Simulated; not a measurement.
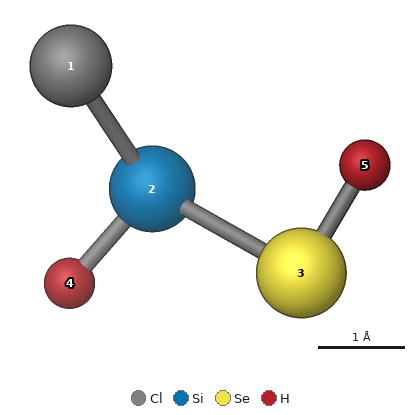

Figure 1. The input geometry (ball-and-stick view, seen at an oblique angle; atoms are numbered from 1 in the order of the input). Bond lengths as drawn: Cl–Si 2.06 Å, H–Se 1.47 Å, H–Si 1.49 Å and Se–Si 2.27 Å.

**Single-point calculation, with input and output: SiH$_{2}$SeCl**

- system: SiH$_{2}$SeCl, multiplicity 4, SMILES Cl[SiH][SeH]
- method: B2PLYP/cc-pVDZ, UKS

The geometry is that of the parent species in another charge or spin state. The geometry comes from this level: PBE0-D4/def2-TZVP.

### The input
```yaml
crystal:
  periodic: [false, false, false]
  atoms:
    - {symbol: Cl, position_ang: [-2.098500, -0.286100, 0.143900]}
    - {symbol: Si, position_ang: [-0.121800, -0.761200, -0.193900]}
    - {symbol: Se, position_ang: [1.300800, 0.972900, 0.128200]}
    - {symbol: H, position_ang: [0.283800, -1.778100, 0.815900]}
    - {symbol: H, position_ang: [0.685700, 1.778800, -0.935500]}
basis:
  gaussian:
    orbitals: cc-pVDZ
magnetization:
  spin_polarized: true
  initial_magnetization: 3
hamiltonian:
  xc: {name: B2PLYP}
correlation:
  frozen_orbitals: {Cl: 5, H: 0, Se: 9, Si: 5}
accuracy: high
output:
  orbitals: {seedname: orbitals}
```

Launched with:
```bash
dft run job.yaml --threads 1 --pin off --max-ram 2610MiB --events-out events.jsonl --progress --plain --runs-dir runs
```

### What the program printed
```
Functional definition: B2PLYP
  name "B2PLYP"
  parameter a = 0.53
  parameter c = 0.27
  exchange = (1 - a)*b88_x + a*exact_x
  correlation = (1 - c)*lyp_c + c*(mp2_os + mp2_ss)
1587 factors; integrals over basis functions are off by at most 4.6e-9 eV
mean field evaluation 1: about -85753.5951 eV, gradient 1.0e1 eV
mean field evaluation 2: about -85753.6048 eV, gradient 1.0e1 eV
mean field evaluation 4: about -85754.7051 eV, gradient 1.6e0 eV
mean field evaluation 8: about -85754.8358 eV, gradient 3.7e-1 eV
mean field evaluation 16: about -85754.8695 eV, gradient 3.6e-2 eV
mean field evaluation 32: about -85754.8697 eV, gradient 2.5e-6 eV
mean field -85754.86965018 eV, -3151.4333329057 hartree, gradient 5.2e-8 eV, S^2 3.759743; 2 other end points of the search recorded, 0 dependent functions left out
19 core orbitals not correlated: weight in the atoms' cores, before any rotation towards them, 1.000 or more for the frozen orbitals, at most 0.000 for the correlated occupied ones
reference -85754.86967298 eV, -3151.4333337436 hartree; 16, 13 occupied and 38, 41 virtual orbitals, 1587 factors
second order -11.22481654 eV of doubles, -0.00000000 eV of singles
Total energy: -85757.90037344 eV, -3151.5447099314 hartree
```

### Key numbers

- outcome: converged
- total energy: −3151.544710 hartree
- SCF energy: −3151.433334 hartree
- basis functions: 73
- ⟨S²⟩: 3.760
- SCF solution under orbital rotations: stable
- HOMO (either spin): −2.91 eV
- LUMO (either spin): −4.12 eV
- hardware: 1 thread of Intel Xeon (Granite Rapids), 16 GiB of memory available, shared host
- wall time: 10 s
- peak memory: 0.4 GiB
